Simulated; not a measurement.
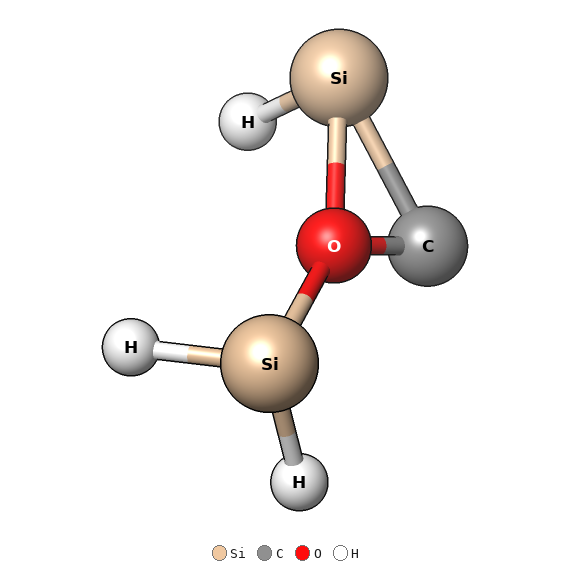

Charge −1, singlet. The computed structure is the end point of a PBE0-D4/def2-TZVPD optimisation. No frequency run is at hand to confirm it as a minimum. Properties computed with RKS B3LYP-D4/def2-TZVPPD.

What is the dispersion correction?

Answer. −34.8 kJ/mol.

Cost: the B3LYP-D4/def2-TZVPPD run behind this (7 atoms in its input) took 3.8 s of wall time on 2 threads of Arm Neoverse V2. The host was shared with other jobs. The program was a development build.
